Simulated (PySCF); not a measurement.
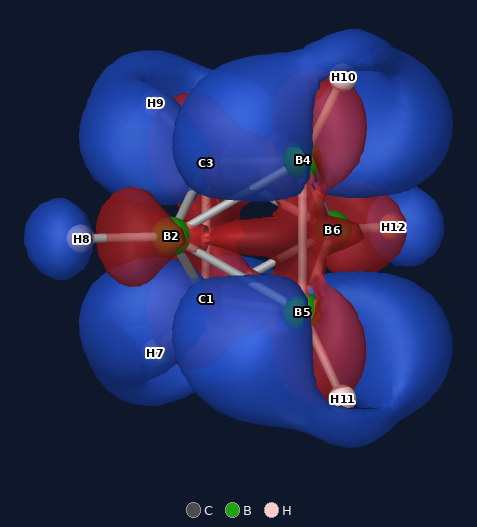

Closo-1,2-C2B4 (C2H6B4). Fukui function f⁺ = ρ(N+1) − ρ(N) at fixed geometry, surfaces at ±0.015 e/Å³ (blue positive, red negative).

Level of theory: ωB97X/def2-TZVP (PySCF), at a geometry from GFN2-xTB. No frequency check shows the geometry to be a minimum.

Input script:

```python
import numpy as np
from pyscf import gto, scf, dft
from pyscf.scf import atom_ks, atom_hf
from scipy.linalg import block_diag

def solve(mol, dm0=None, hcore=None):
    mf = (dft.UKS if mol.spin else dft.RKS)(mol, xc='wb97x')
    mf.grids.level = 3
    mf = mf.density_fit(auxbasis='def2-universal-jkfit')
    mf.conv_tol, mf.max_cycle = 1e-8, 80
    if hcore is not None:
        mf.get_hcore = lambda *args: hcore
    mf.kernel(dm0)
    if not mf.converged:
        mf = mf.newton().run(mf.mo_coeff, mf.mo_occ, max_cycle=30)
    assert mf.converged, 'SCF not converged'
    return mf

mol = gto.M(atom='''
C      0.00119    -0.76021     0.73302
B      1.21385     0.00212    -0.03702
C     -0.00119     0.76021     0.73302
B     -0.00163     0.85287    -0.89122
B      0.00163    -0.85287    -0.89122
B     -1.21385    -0.00212    -0.03702
H      0.00235    -1.40379     1.59545
H      2.35178     0.00394     0.21422
H     -0.00235     1.40379     1.59545
H     -0.00359     1.80471    -1.56655
H      0.00359    -1.80471    -1.56655
H     -2.35178    -0.00394     0.21422
''', basis='def2-tzvp', charge=0, spin=0, verbose=4)
mf = solve(mol)
out = dict(e0=mf.e_tot, dm0=mf.make_rdm1(), c=mf.mo_coeff, occ=mf.mo_occ, eps=mf.mo_energy)
for name, dq, spin in [('cation', 1, 1), ('anion', -1, 1)]:
    ion = mol.copy().set(charge=mol.charge + dq, spin=spin).build()
    mi = solve(ion)
    if spin and dq > 0 and mol.nao < 130:
        c, _, stable, _ = mi.stability(return_status=True)
        if not stable:
            mi = solve(ion, mi.make_rdm1(c, mi.mo_occ))
    print(name, 'vertical energy change / eV', (mi.e_tot - mf.e_tot) * 27.211386)
    out.update({'e_' + name: mi.e_tot, 'dm_' + name: mi.make_rdm1(), 's2_' + name: mi.spin_square()[0], 'eps_' + name: mi.mo_energy, 'occ_' + name: mi.mo_occ})
# spherically averaged free atoms, for the promolecule
atm = atom_ks.get_atm_nrks(mol, xc='wb97x')
pro = block_diag(*[(atm[a[0]][2] * atm[a[0]][3]) @ atm[a[0]][2].T for a in mol._atom])
np.savez('result.npz', pro=pro, **out)
```

Command:

```sh
OMP_NUM_THREADS=1 python input.py
```

The run took 3.3 min on 1 thread of Arm Neoverse V1, with other jobs on the host, peak memory 1.2 GiB.

Partitions, critical points and surface values were worked out afterwards from this run's density.

Q: On which atoms does the density change most on addition of an electron?

A: f⁺ (Hirshfeld-condensed) is largest on B4 and B5 (0.14 each), C1 and C3 (0.09 each) and B2 and B6 (0.08 each); the vertical electron affinity is −2.46 eV (the stability of the anion's solution wasn't checked; negative, but this basis has no diffuse functions, so it doesn't show that the anion is unbound). Condensed values hint at sites of nucleophilic attack but needn't mark the atom that reacts. Orbital relaxation makes it negative in places (0.20 e in all).
